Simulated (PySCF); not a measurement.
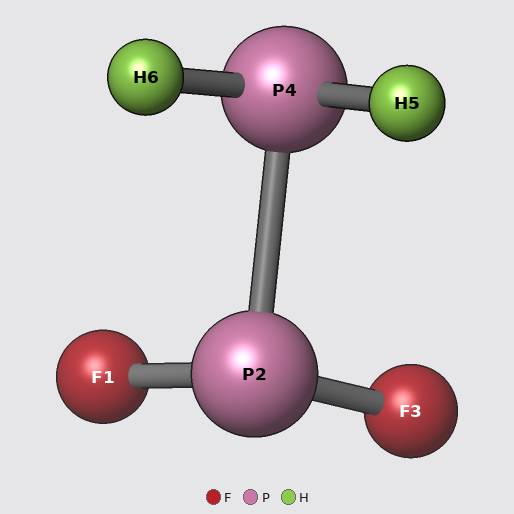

The geometry was computed by an optimisation with PBE0-D3(BJ)/def2-TZVP. No frequency run is at hand to confirm it as a minimum. Method: B3LYP/pcJ-2 indirect spin-spin coupling, non-relativistic, gas phase (PySCF 2.14.0). Isotopes: 19F, 1H, 31P.

Give the spin–spin coupling constants of these pairs, with the number of bonds between them: P2/F3, P4/H6, F1/F3, P2/H5, P2/H6, F3/P4, F1/H5, F3/H5, F3/H6.

| pair | bonds apart | J (Hz) |
| --- | --- | --- |
| P2, F3 | 1 | −1375.6 |
| P4, H6 | 1 | 158.8 |
| F1, F3 | 2 | 244.7 |
| P2, H5 | 2 | 26.9 |
| P2, H6 | 2 | 24.8 |
| F3, P4 | 2 | 105.3 |
| F1, H5 | 3 | 52.5 |
| F3, H5 | 3 | −1.9 |
| F3, H6 | 3 | 51.3 |

Density functionals are unreliable for couplings to fluorine, so those rows may be far off.

Time and hardware: the B3LYP/pcJ-2 indirect spin-spin coupling run behind this (6 atoms in its input) took 20 s (wall time) on one thread of Intel Xeon 6975P-C, with a peak memory of 0.87 GiB. The host was shared with other jobs.
